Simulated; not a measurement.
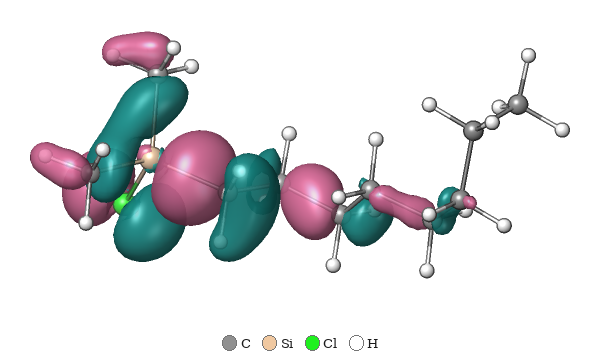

Figure 1: C$_{10}$H$_{23}$ClSi (SMILES CCCCCCCC[Si](C)(C)Cl). The HOMO at ±0.1 Å⁻³ᐟ² (teal and pink are the two phases), seen at an oblique angle.

Geometry: PBE-D4/def2-SVP; not at a stationary point (largest force 0.5 eV/Å).

Theory: RKS PBE0-D4/def2-TZVP.

```xyz
35

C    -4.4052    1.3790    0.5168
C    -3.8127    0.8803   -0.8042
C    -3.5375   -0.6319   -0.8465
C    -2.5616   -1.1619    0.2154
C    -1.1585   -0.5473    0.1604
C    -0.1748   -1.1797    1.1511
C     1.2197   -0.5353    1.1755
C     2.0016   -0.6528   -0.1429
Si    3.7608    0.0330   -0.0990
C     4.6176   -0.1974   -1.7590
C     3.7983    1.8332    0.4524
Cl    4.8307   -1.0852    1.3379
H    -5.3372    0.8313    0.7731
H    -3.7019    1.2453    1.3650
H    -4.6561    2.4582    0.4669
H    -4.5059    1.1331   -1.6358
H    -2.8757    1.4387   -1.0240
H    -4.5039   -1.1751   -0.7460
H    -3.1474   -0.8953   -1.8552
H    -2.9874   -1.0101    1.2328
H    -2.4747   -2.2649    0.0971
H    -1.2149    0.5470    0.3600
H    -0.7650   -0.6431   -0.8768
H    -0.0714   -2.2655    0.9234
H    -0.6112   -1.1279    2.1736
H     1.1156    0.5390    1.4504
H     1.8194   -0.9976    1.9892
H     1.4735   -0.1243   -0.9694
H     2.0672   -1.7188   -0.4579
H     4.6252   -1.2657   -2.0553
H     4.0899    0.3780   -2.5488
H     5.6676    0.1559   -1.7162
H     4.8390    2.2134    0.4873
H     3.2203    2.4659   -0.2540
H     3.3567    1.9486    1.4625
```

Question: What is the character of this orbital?

Answer: It lies mainly on C8 (about 25 %), Cl12 (about 20 %), Si9 (about 15 %), C7 (about 5 %) and C6 (about 5 %). Its energy is −7.98 eV.

Cost: the PBE0-D4/def2-TZVP single point behind this (35 atoms in its input) needed 51 s on 4 threads of Arm Neoverse V1. The command was `dft run in.yaml --threads 4 --pin off --events-out ev --progress --plain --max-ram 6963MiB`. The host was shared with other jobs. The program was a development build.
